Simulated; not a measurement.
# Work function of MgTe (0001), 8 units

A slab of MgTe (0001), 8 units between vacuum on both sides (PBEsol, 12 × 12 k-points in the plane). The curve is the electrostatic potential energy of an electron, averaged over planes parallel to the surface; zero is the Fermi level.

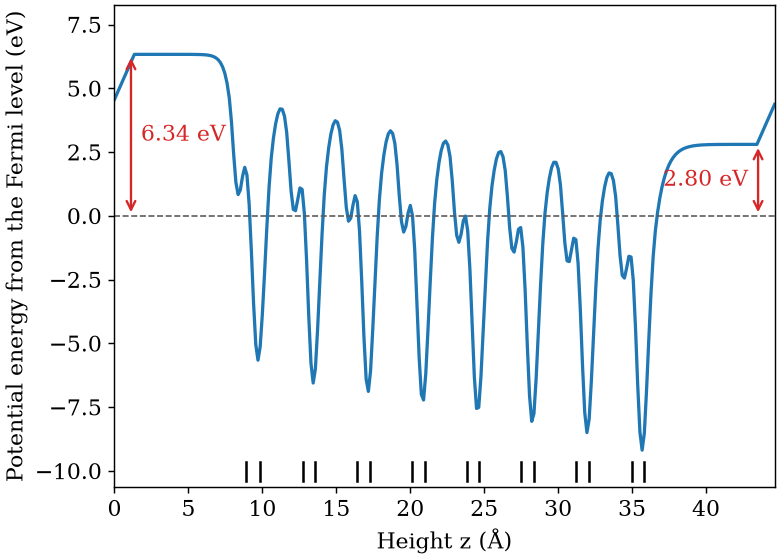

Away from the slab the potential is flat, and its height above the Fermi level is the work function: 2.80 eV on the upper face and 6.34 eV on the lower one. The difference of 3.54 eV is the step that the slab's dipole makes between its two sides. The kink at the cell's edge is the counter-step of the dipole correction. The ticks at the foot mark the 16 atomic layers, 26.9 Å from the first to the last. Near the atoms the curve depends on how their cores are smoothed; only its flat parts count here.

Values given without a source come from calculations.

The run (SCF and DOS, PBEsol, MgTe, 16 atoms, k-mesh 12×12×1, cutoff 420 eV) took 2.1 min on 4 threads of Arm Neoverse V2, shared host.
